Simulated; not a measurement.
# Geometry relaxation, with input and output: GaH₃

- system: GaH₃
- method: RKS CAM-B3LYP-D4/def2-SVP

The input holds or restrains some coordinates. It belongs to a series of runs on one base structure; here: pulled along the bonds that form and break, towards end A. Figures and captions count atoms from 1; the log counts them from 0 in places.

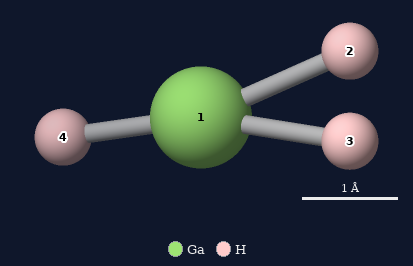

The structure as given in the input (ball-and-stick view, seen at a tilt; atoms are numbered from 1 in the order of the input). Sticks mark near contacts. Bond lengths as drawn: Ga–H 1.57 to 1.77 Å.

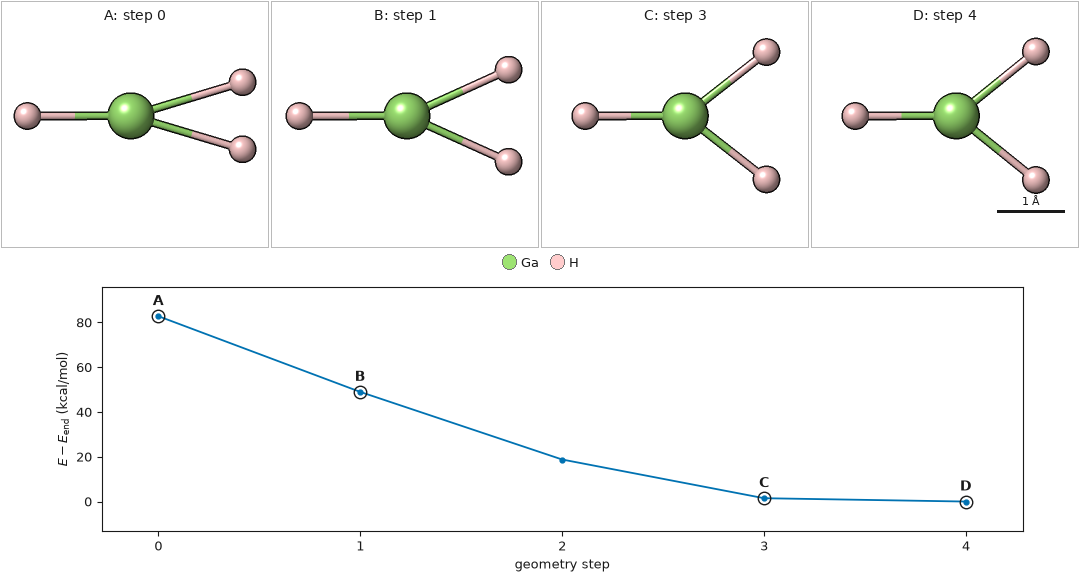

Frames of the restrained relaxation (ball-and-stick view, seen on its broad side) above the curves, on which the letters mark them (the first geometry is step 0 here and step 1 in the log).

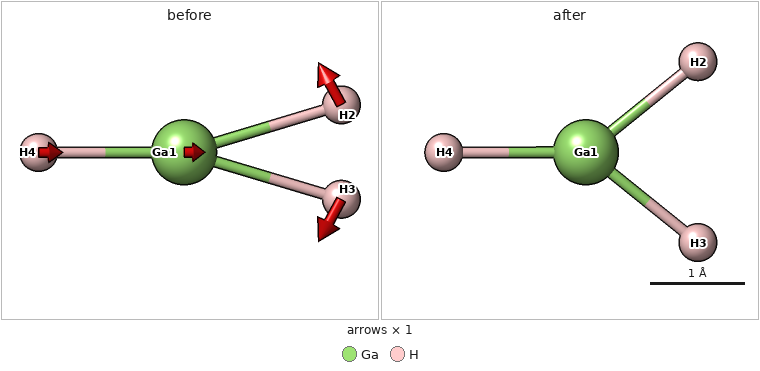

Before (left) and after (right) the restrained relaxation, at one scale (ball-and-stick view, seen on its broad side). The red arrows give the displacements, at true length. Over 4 geometry steps the energy falls by 82.8 kcal/mol. The largest force component goes from 3.1 to 1.8 eV/Å. The largest moves after the best rigid fit, 0.53 Å, are those of H2 and H3. By element the largest moves are H 0.53 Å, Ga 0.23 Å. Among the contacts that change: Ga1–H2 1.770 → 1.548 Å, Ga1–H4 1.570 → 1.533 Å. Among the angles that change: H2–Ga1–H3 33.2° → 77.4°, H2–Ga1–H4 163.4° → 141.3°. (Atoms are counted from 1 in the order of the input.)

These pictures come from the run below.

The input
```yaml
crystal:
  periodic: [false, false, false]
  atoms:
    - { symbol: Ga, position_ang: [0.0, 0.0, 0.0] }
    - { symbol: H, position_ang: [1.2166, 0.0, 1.2856] }
    - { symbol: H, position_ang: [1.7216, 0.0, 0.4109] }
    - { symbol: H, position_ang: [-1.3596, 0.0, -0.785] }
basis:
  gaussian: { orbitals: def2-SVP }
hamiltonian:
  xc: cam_b3lyp
  dispersion: d4
relax:
  f_tol: 0.15
  max_steps: 25
  restrain:
    - { distance: [1, 2], at: 1.86, k: 30.0 }
    - { distance: [0, 1], at: 1.57, k: 30.0 }
    - { distance: [0, 2], at: 1.57, k: 30.0 }
```

Launched with:
```bash
dft run input.yaml --threads 1 --pin off --max-ram 2048MiB --backend cpu --events-out ev --progress --plain --runs-dir out
```

Output
```
The last accepted step is kept in [file] (removed where the run ends without a failure and the disk answers)
Engine: dft, aarch64-unknown-linux-gnu
Functional definition: CAM-B3LYP
  parameter alpha = 0.19
  parameter beta = 0.46
  parameter omega = 0.33/bohr
  parameter ac = 0.81
  exchange = (1 - alpha - beta)*b88_x + beta*b88_x_sr(omega) + alpha*exact_x + beta*exact_x_lr(omega)
  correlation = (1 - ac)*vwn5_c + ac*lyp_c
508 factors; integrals over basis functions are off by at most 3.1e-4 eV
153 factors; integrals over basis functions are off by at most 4.5e-6 eV
mean field evaluation 1: about -52417.0849 eV, gradient 2.1e1 eV
mean field evaluation 2: about -52417.2023 eV, gradient 2.2e1 eV
mean field evaluation 4: about -52417.8459 eV, gradient 5.8e-1 eV
mean field evaluation 8: about -52417.8484 eV, gradient 3.1e-3 eV
mean field -52417.84842682 eV, -1926.3203995918 hartree, gradient 6.6e-5 eV, S^2 0.000000; 0 other end points of the search recorded, 0 dependent functions left out
the calculation of the forces begins
reference -52417.84852363 eV, -1926.3204031497 hartree; 17, 17 occupied and 30, 30 virtual orbitals, 508 factors
relax step   1: F+E_penalty+E_count = -52417.87648852 eV  Δ(F+E_penalty+E_count) = +0.000e0 eV  max|allowed force component| = 3.074e0 eV/Å  E_restraint = 12.03689227 eV  max|allowed force component, restraints' pulls added| = 2.655e1 eV/Å  Δτ_max = 0.0000 Å  (28 SCF iters, accepted)
  distance H 1 - H 2 = 1.0100 Å
  distance Ga 0 - H 1 = 1.7700 Å
  distance Ga 0 - H 2 = 1.7700 Å
these checks for a lower state are left out or cut short: starts, cluster_reference, orbital_swaps, neighbouring_geometries, increment
508 factors; integrals over basis functions are off by at most 3.2e-4 eV
153 factors; integrals over basis functions are off by at most 4.2e-6 eV
mean field evaluation 16: about -52418.7045 eV, gradient 1.1e1 eV
mean field -52419.31591543 eV, -1926.3743288035 hartree, gradient 6.5e-5 eV, S^2 0.000000; 0 other end points of the search recorded, 0 dependent functions left out
the calculation of the forces begins
reference -52419.31601515 eV, -1926.3743324680 hartree; 17, 17 occupied and 30, 30 virtual orbitals, 508 factors
relax step   2: F+E_penalty+E_count = -52419.34387956 eV  Δ(F+E_penalty+E_count) = -1.467e0 eV  max|allowed force component| = 3.146e0 eV/Å  E_restraint = 3.81031168 eV  max|allowed force component, restraints' pulls added| = 1.581e1 eV/Å  Δτ_max = 0.1980 Å  (32 SCF iters, accepted)
  distance H 1 - H 2 = 1.3870 Å
  distance Ga 0 - H 1 = 1.6931 Å
  distance Ga 0 - H 2 = 1.6931 Å
these checks for a lower state are left out or cut short: starts, cluster_reference, orbital_swaps, neighbouring_geometries, increment
508 factors; integrals over basis functions are off by at most 4.8e-4 eV
153 factors; integrals over basis functions are off by at most 4.1e-6 eV
mean field -52420.62554039 eV, -1926.4224566333 hartree, gradient 7.3e-6 eV, S^2 0.000000; 0 other end points of the search recorded, 0 dependent functions left out
the calculation of the forces begins
reference -52420.62563884 eV, -1926.4224602512 hartree; 17, 17 occupied and 30, 30 virtual orbitals, 508 factors
relax step   3: F+E_penalty+E_count = -52420.65358846 eV  Δ(F+E_penalty+E_count) = -1.310e0 eV  max|allowed force component| = 2.327e0 eV/Å  E_restraint = 0.29743067 eV  max|allowed force component, restraints' pulls added| = 5.167e0 eV/Å  Δτ_max = 0.1950 Å  (30 SCF iters, accepted)
  distance H 1 - H 2 = 1.7478 Å
  distance Ga 0 - H 1 = 1.6301 Å
  distance Ga 0 - H 2 = 1.6301 Å
these checks for a lower state are left out or cut short: starts, cluster_reference, orbital_swaps, neighbouring_geometries, increment
508 factors; integrals over basis functions are off by at most 8.0e-4 eV
153 factors; integrals over basis functions are off by at most 3.9e-6 eV
mean field evaluation 32: about -52421.3770 eV, gradient 1.1e-1 eV
mean field -52421.37506246 eV, -1926.4500010612 hartree, gradient 2.0e-5 eV, S^2 0.000000; 0 other end points of the search recorded, 0 dependent functions left out
the calculation of the forces begins
reference -52421.37516188 eV, -1926.4500047147 hartree; 17, 17 occupied and 30, 30 virtual orbitals, 508 factors
relax step   4: F+E_penalty+E_count = -52421.40343609 eV  Δ(F+E_penalty+E_count) = -7.498e-1 eV  max|allowed force component| = 1.832e0 eV/Å  E_restraint = 0.05153730 eV  max|allowed force component, restraints' pulls added| = 1.188e0 eV/Å  Δτ_max = 0.1874 Å  (27 SCF iters, accepted)
  distance H 1 - H 2 = 1.9176 Å
  distance Ga 0 - H 1 = 1.5622 Å
  distance Ga 0 - H 2 = 1.5622 Å
these checks for a lower state are left out or cut short: starts, cluster_reference, orbital_swaps, neighbouring_geometries, increment
508 factors; integrals over basis functions are off by at most 8.7e-4 eV
153 factors; integrals over basis functions are off by at most 3.9e-6 eV
mean field -52421.43992363 eV, -1926.4523846651 hartree, gradient 5.3e-5 eV, S^2 0.000000; 0 other end points of the search recorded, 0 dependent functions left out
the calculation of the forces begins
reference -52421.44002311 eV, -1926.4523883210 hartree; 17, 17 occupied and 30, 30 virtual orbitals, 508 factors
relax step   5: F+E_penalty+E_count = -52421.46830558 eV  Δ(F+E_penalty+E_count) = -6.487e-2 eV  max|allowed force component| = 1.812e0 eV/Å  E_restraint = 0.09888962 eV  max|allowed force component, restraints' pulls added| = 1.006e-1 eV/Å  Δτ_max = 0.0164 Å  (24 SCF iters, accepted)
  distance H 1 - H 2 = 1.9349 Å
  distance Ga 0 - H 1 = 1.5478 Å
  distance Ga 0 - H 2 = 1.5478 Å
508 factors; integrals over basis functions are off by at most 8.7e-4 eV
153 factors; integrals over basis functions are off by at most 3.9e-6 eV
mean field -52421.43992363 eV, -1926.4523846651 hartree, gradient 5.3e-5 eV, S^2 0.000000; 1 other end points of the search recorded, 0 dependent functions left out
the calculation of the forces begins
reference -52421.44002311 eV, -1926.4523883210 hartree; 17, 17 occupied and 30, 30 virtual orbitals, 508 factors
Total energy: -52421.46840506 eV, -1926.4534313383 hartree
Atom 0 at     0.203422    -0.000000     0.117455 Å, force     1.002140    -0.000000     0.578656 eV/Å
Atom 1 at     0.765969     0.000000     1.559376 Å, force    -1.369577     0.000000     1.251793 eV/Å
Atom 2 at     1.733450     0.000000    -0.116236 Å, force     0.399372     0.000000    -1.811982 eV/Å
Atom 3 at    -1.124241     0.000000    -0.649095 Å, force    -0.031935     0.000000    -0.018467 eV/Å
Dipole moment:    -0.214459     0.000000    -0.123833 e Å
```

Trajectory as extended XYZ (Å, eV, eV/Å), 5 frames, from step=1 to step=5
```
4
Properties=species:S:1:pos:R:3:forces:R:3 step=1 energy=-52417.87649
Ga    0.0000    0.0000    0.0000    2.1282   0.0000   1.2285
H     1.2166    0.0000    1.2856   -2.7785   0.0000   1.3355
H     1.7216    0.0000    0.4109   -0.2327   0.0000  -3.0739
H    -1.3596    0.0000   -0.7850    0.8829   0.0000   0.5100
4
Properties=species:S:1:pos:R:3:forces:R:3 step=2 energy=-52419.34388
Ga    0.0791    0.0000    0.0457    1.9789   0.0000   1.1426
H     1.0700    0.0000    1.4186   -2.9294   0.0000   1.2183
H     1.7635    0.0000    0.2174   -0.4094   0.0000  -3.1461
H    -1.3340    0.0000   -0.7702    1.3599   0.0000   0.7852
4
Properties=species:S:1:pos:R:3:forces:R:3 step=3 energy=-52420.65359
Ga    0.1609    0.0000    0.0929    1.0428   0.0000   0.6021
H     0.9157    0.0000    1.5378   -2.2048   0.0000   0.8342
H     1.7896    0.0000    0.0242   -0.3798   0.0000  -2.3265
H    -1.2877    0.0000   -0.7435    1.5419   0.0000   0.8903
4
Properties=species:S:1:pos:R:3:forces:R:3 step=4 energy=-52421.40344
Ga    0.1893    0.0000    0.1093    1.5073   0.0000   0.8703
H     0.7780    0.0000    1.5563   -1.4817   0.0000   1.0984
H     1.7368    0.0000   -0.1043    0.2104   0.0000  -1.8324
H    -1.1254    0.0000   -0.6498   -0.2360   0.0000  -0.1363
4
Properties=species:S:1:pos:R:3:forces:R:3 step=5 energy=-52421.46831
Ga    0.2034    0.0000    0.1175    1.0021   0.0000   0.5787
H     0.7660    0.0000    1.5594   -1.3696   0.0000   1.2518
H     1.7334    0.0000   -0.1162    0.3994   0.0000  -1.8120
H    -1.1242    0.0000   -0.6491   -0.0319   0.0000  -0.0185
```

Results in brief

- outcome: converged under the restraints of the input
- total energy: −52421.4684 eV
- mean-field energy: −52421.4400 eV
- largest force (length of the vector) at the end, held atoms and coordinates included: 1.855 eV/Å
- hardware: 1 thread of Arm Neoverse V2, 24 GiB of memory available, shared host
- wall time: 5.2 s
- peak memory: 0.096 GiB
